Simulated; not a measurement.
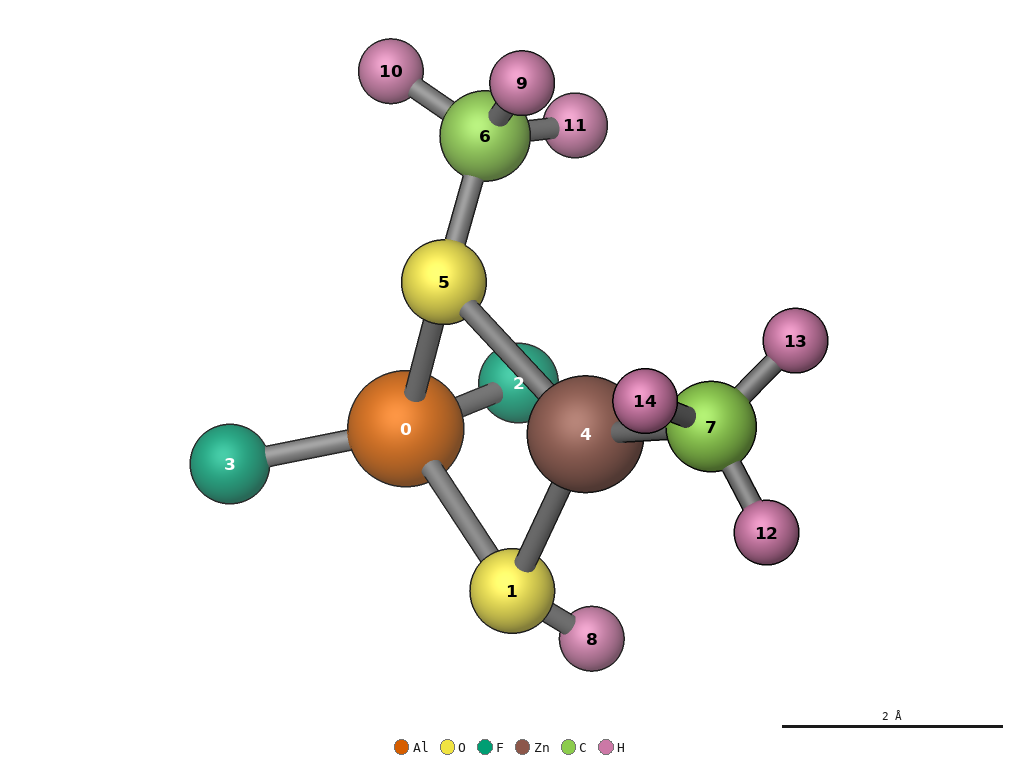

The picture shows the input geometry. Atoms are numbered from 0, in the order of the input.

Input:

```yaml
crystal:
  periodic: [false, false, false]
  atoms:
    - {symbol: Al, position_ang: [-0.891209, -1.013582, -1.996931]}
    - {symbol: O, position_ang: [-0.626626, -2.164406, -0.169777]}
    - {symbol: F, position_ang: [0.466413, -1.161363, -2.938416]}
    - {symbol: F, position_ang: [-2.410271, -1.145966, -2.636682]}
    - {symbol: Zn, position_ang: [-0.027092, -0.463123, 1.083806]}
    - {symbol: O, position_ang: [-0.651073, 0.697443, -0.673666]}
    - {symbol: C, position_ang: [0.072116, 1.813589, -1.118979]}
    - {symbol: C, position_ang: [0.692555, -0.098655, 2.850723]}
    - {symbol: H, position_ang: [0.064355, -2.829902, -0.282876]}
    - {symbol: H, position_ang: [0.279886, 2.497160, -0.276505]}
    - {symbol: H, position_ang: [-0.508211, 2.386712, -1.865343]}
    - {symbol: H, position_ang: [1.040940, 1.549086, -1.585449]}
    - {symbol: H, position_ang: [0.902858, -1.034546, 3.389287]}
    - {symbol: H, position_ang: [1.625377, 0.481357, 2.780772]}
    - {symbol: H, position_ang: [-0.030318, 0.486394, 3.440036]}
basis:
  gaussian: {orbitals: def2-SVP}
hamiltonian: {xc: pbe0, dispersion: d4}
saddle:
  f_tol: 0.04
  max_steps: 70
  order_check: false
  mode_guess:
    - [-0.0113, 1.3152, -0.2318]
    - [0.3945, 0.2455, 1.4105]
    - [0.0000, 0.0000, 0.0000]
    - [0.0000, 0.0000, 0.0000]
    - [0.0111, -1.3028, 0.2294]
    - [-0.3944, -0.2579, -1.4081]
    - [0.0000, 0.0000, 0.0000]
    - [0.0000, 0.0000, 0.0000]
    - [0.0000, 0.0000, 0.0000]
    - [0.0000, 0.0000, 0.0000]
    - [0.0000, 0.0000, 0.0000]
    - [0.0000, 0.0000, 0.0000]
    - [0.0000, 0.0000, 0.0000]
    - [0.0000, 0.0000, 0.0000]
    - [0.0000, 0.0000, 0.0000]
```

What the program printed (its end):

```
reference -66698.61226363 eV, -2451.1287907451 hartree; 48, 48 occupied and 120, 120 virtual orbitals, 1734 factors
these checks for a lower state are left out or cut short: stability, starts, cluster_reference, orbital_swaps, neighbouring_geometries, increment
1734 factors; integrals over basis functions are off by at most 3.8e-4 eV
mean field -66698.59960486 eV, -2451.1283255442 hartree, gradient 2.5e-6 eV, S^2 0.000000; 0 other end points of the search recorded, 0 dependent functions left out
the calculation of the forces begins
reference -66698.59965045 eV, -2451.1283272193 hartree; 48, 48 occupied and 120, 120 virtual orbitals, 1734 factors
these checks for a lower state are left out or cut short: stability, starts, cluster_reference, orbital_swaps, neighbouring_geometries, increment
1734 factors; integrals over basis functions are off by at most 3.8e-4 eV
mean field -66698.60532843 eV, -2451.1285358812 hartree, gradient 2.9e-6 eV, S^2 0.000000; 0 other end points of the search recorded, 0 dependent functions left out
the calculation of the forces begins
reference -66698.60537402 eV, -2451.1285375568 hartree; 48, 48 occupied and 120, 120 virtual orbitals, 1734 factors
these checks for a lower state are left out or cut short: stability, starts, cluster_reference, orbital_swaps, neighbouring_geometries, increment
1734 factors; integrals over basis functions are off by at most 3.8e-4 eV
mean field -66698.62021081 eV, -2451.1290827985 hartree, gradient 2.8e-6 eV, S^2 0.000000; 0 other end points of the search recorded, 0 dependent functions left out
the calculation of the forces begins
reference -66698.62025637 eV, -2451.1290844730 hartree; 48, 48 occupied and 120, 120 virtual orbitals, 1734 factors
saddle step  70: F+E_penalty+E_count = -66698.85292946 eV  max|allowed force component| = 6.640e-1 eV/Å  curvature = +0.8719 eV/Å²  mode residual = 1.84e0 eV/Å²  Δτ_max = 0.1439 Å  (1 rotations, 4 force calls, 76 SCF iters)  cluster: 3 rotations left out, max|force component along them| = 6.416e-7 eV/Å
Error: the saddle search did not converge after 70 steps: max|allowed force component| = 6.64e-1 eV/Å (threshold 4.0e-2). At the last step the curvature along the mode is +0.872 eV/Å² (extrapolated from the last rotation, not read by a force call), not resolved as negative, so the search is still climbing. That curvature's residual is 1.84e0 eV/Å². Where the curvature misses the negative of `saddle.curvature_tol` by less than that, a larger `saddle.rotation.max_rotations` or a tighter `saddle.rotation.residual_tol` may find a negative one. To go on, start nearer the saddle, give a better `saddle.mode_guess`, or set a larger `saddle.max_steps` (a set value also replaces the default of 250 for a search that goes on from a second negative curvature), or search again from the last step's geometry and mode. From 68 of its steps before the last this search moved with no negative curvature along its mode to follow. A search started from a geometry of this one does not count those moves and, where it converges, warns only of its own. Where this run's directory can be resumed (`checkpoint.write`), a resume goes on for up to `saddle.max_steps` more
F+E_penalty+E_count at the last step = -66698.85292946 eV
to start another search from the last step: its geometry and its mode (saddle.mode_guess, Cartesian):
  atoms:
    - { symbol: Al, position_ang: [-0.68898977, 0.00016162, -1.22150749] }
    - { symbol: O, position_ang: [0.05555887, 0.11362251, 0.78574957] }
    - { symbol: F, position_ang: [0.71823806, -0.90982743, -1.43224418] }
    - { symbol: F, position_ang: [-2.11438552, -0.60322690, -0.58987575] }
    - { symbol: Zn, position_ang: [0.14582581, -1.35712377, 2.00541284] }
    - { symbol: O, position_ang: [-0.93380023, 0.99022277, -2.62084598] }
    - { symbol: C, position_ang: [-0.36089417, 2.04532800, -3.32204285] }
    - { symbol: C, position_ang: [0.61383798, -1.93258603, 3.82438812] }
    - { symbol: H, position_ang: [0.98015215, 0.28835190, 0.55261245] }
    - { symbol: H, position_ang: [-0.38176612, 2.96556843, -2.71282998] }
    - { symbol: H, position_ang: [-0.89954329, 2.29308197, -4.26364869] }
    - { symbol: H, position_ang: [0.68976068, 1.86256538, -3.62944693] }
    - { symbol: H, position_ang: [0.87109175, -2.93432700, 4.21137645] }
    - { symbol: H, position_ang: [1.50138461, -1.29440107, 3.96368448] }
    - { symbol: H, position_ang: [-0.19677082, -1.52721238, 4.44921795] }
  mode_guess:
    - [-0.05607411, 0.16182430, -0.06820361]
    - [0.01706733, 0.07293061, 0.28888615]
    - [-0.03738015, 0.15370805, 0.19764095]
    - [0.01916969, 0.28110361, 0.19757514]
    - [0.07165583, -0.21299103, -0.02524305]
    - [-0.01443998, -0.14141140, -0.31849893]
    - [-0.01531541, -0.02573297, -0.21678975]
    - [0.01306757, -0.20592490, 0.03371631]
    - [-0.01274256, 0.25579377, 0.26564481]
    - [-0.11936488, -0.08645881, -0.13126094]
    - [0.05360847, 0.06780025, -0.24132211]
    - [0.01106060, 0.04985489, -0.15828263]
    - [0.10165600, -0.10235322, 0.30804290]
    - [-0.01718433, -0.13222613, -0.08466217]
    - [-0.01478410, -0.13591701, -0.04724308]
```

The run did not converge.

Run time: the run behind this (15 atoms in its input) lasted 5.8 min of wall time on one NVIDIA H100 GPU, with 4 threads (processor not recorded). The GPU was shared with other jobs. The program was a development build.
